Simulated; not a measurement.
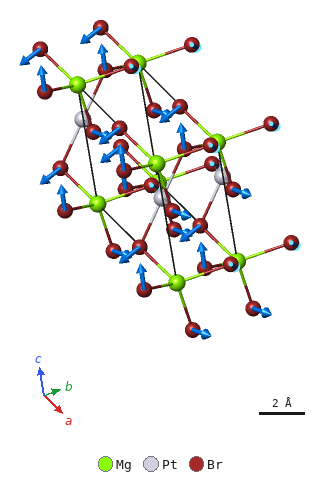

A relaxation of a crystal of MgPtBr4 (built on the InPS4-82 type type). The starting structure is drawn; blue arrows show the displacements (the part carried along by the change of the cell is left out), magnified 50 times.

A ball-and-stick model of the cell of the calculation, seen slightly off an axis.

All numbers below come from DFT, r2SCAN+rVV10, plane waves, PAW.

Input
```yaml
crystal:
  lattice:
    - [-3.5037257378, 3.5037257378, 3.5020608001]
    - [3.5037257378, -3.5037257378, 3.5020608001]
    - [3.5037257378, 3.5037257378, -3.5020608001]
  atoms:
    - { symbol: Mg, position: [0.0, 0.0, 0.0] }
    - { symbol: Pt, position: [0.75, 0.25, 0.5] }
    - { symbol: Br, position: [-0.0734622542, 0.548901437, 0.9747799243] }
    - { symbol: Br, position: [0.5741215127, -0.0482421785, 0.0252200757] }
    - { symbol: Br, position: [1.0482421785, 1.0734622542, 0.6223636913] }
    - { symbol: Br, position: [0.451098563, 0.4258784873, 0.3776363087] }
kpoints:
  mp_grid: { grid: [6, 6, 6] }
hamiltonian:
  xc: r2scan
  dispersion: rvv10
scf:
  occupations: { method: fermi_dirac, width: 0.03 }
relax:
  f_tol: 0.01
  cell: {}
  max_steps: 120
output:
  write_density: true
  write_potential: true
  elf: true
  volumetric_format: npy
```

Launched with:
```bash
dft run input.yaml --threads 2 --pin off --max-ram 2211MiB --backend cpu --events-out ev --progress --plain --runs-dir out
```

Atoms of which element are displaced furthest, and by how much?

Answer. Bromine: up to 0.024 Å, against 0.000 Å for platinum.

What happened in the run?

Answer. After 2 accepted moves (3 points after the start) the energy has fallen by 2.0 meV per atom. The largest force component goes from 0.22 to 0.0063 eV/Å. Pressure: 0.35 GPa at the start and −0.02 GPa at the end. At 1 point the geometry stayed and the basis and grid were re-selected for the new cell (energy shift of 0.1 meV per atom at most each time). The largest moves relative to the cell, 0.024 Å, are those of Br3, Br4, Br5 and Br6. Br5 goes roughly along [3 0 1]. Pt and Mg stay in place. The drawn cell changes as follows: a = b = c 6.068 → 6.043 Å (−0.4 %), α 109.5° → 109.2°, β 109.5° → 109.2°, γ 109.5° → 110.1°; the volume changes by −1.2 %. Among the contacts that change: Pt2–Br3 2.429 → 2.448 Å, Mg1–Br3 2.564 → 2.551 Å. The space group stays I-4 (No. 82). Cost: 110 s on 2 threads of Arm Neoverse V2 (shared host), peak memory 0.99 GiB.
